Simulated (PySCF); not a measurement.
```xyz
15
charge 0, multiplicity 1
B    -1.2730   -2.3756    0.8663
N    -0.8043   -0.5894    0.6265
C     0.5332   -0.4425    0.1052
O     0.7204    1.0017   -0.0184
C     1.9588    1.3485   -0.4926
H    -2.0337   -2.4406    1.7074
H    -0.3650   -3.0940    1.1597
H    -1.6780   -2.7368   -0.1341
H    -1.4656   -0.2949   -0.0293
H    -1.0514   -0.2216    1.5589
H     0.5653   -0.9716   -0.8822
H     1.2787   -0.7721    0.8002
H     1.7138    2.1057   -1.2210
H     2.6017    1.7833    0.2381
H     2.6815    0.6118   -0.8785
```

Geometry: a frame of a GFN2-xTB molecular-dynamics simulation, not a minimum.

Describe the molecule in this file.

It has 15 atoms: 2 carbon, 10 hydrogen, 1 boron, 1 nitrogen and 1 oxygen (C2H10BNO). Its SMILES string is `[BH3-][NH2+]COC`. It has no ring. Among its groups: ether, B–H bond. Coordination: 1 B tetrahedral; 1 N tetrahedral; 2 C tetrahedral; 1 O bent.

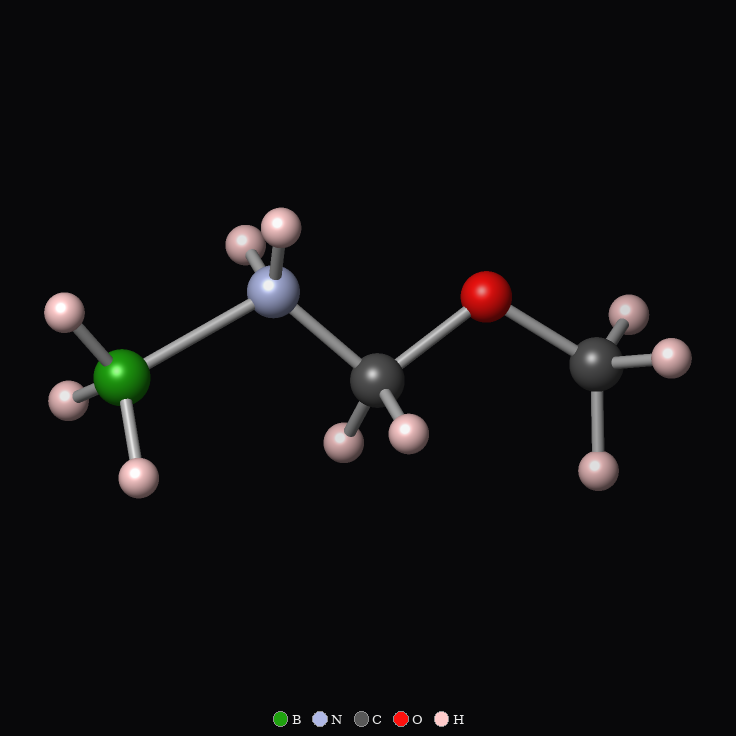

The PBE0/pcSseg-1 NMR shielding run behind this (15 atoms in its input) took 29 s of wall time on one thread (processor not recorded).
